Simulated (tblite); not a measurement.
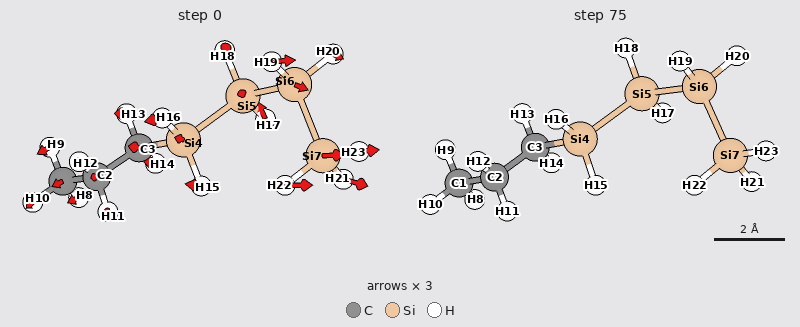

The structure of C₃H₁₆Si₄ before (left) and after (right) a relaxation, at one scale. The red arrows give the displacements, 3 times their true length.

Style: ball-and-stick. Shown at a tilt.

Computed with GFN2-xTB geometry optimisation, gas phase in tblite 0.8.0. 

Question: Describe what moved and what it gained.

Answer: H21 moves most after the best rigid fit: 0.33 Å. By element the largest moves are H 0.33 Å, Si 0.25 Å, C 0.15 Å. Near-neighbour distances that change, for instance: C3–Si4 1.864 → 1.905 Å, Si7–H23 1.498 → 1.464 Å, Si4–Si5 2.290 → 2.317 Å, Si6–H19 1.496 → 1.474 Å. Among the angles between lasting bonds that change: Si5–Si6–Si7 107.3° → 115.1°, Si4–Si5–Si6 108.2° → 113.7°, H19–Si6–H20 107.6° → 102.6°. Over 75 geometry steps the energy falls by 17.3 kJ/mol. Cost: 1.5 s on 1 thread of Arm Neoverse N1 (shared host).
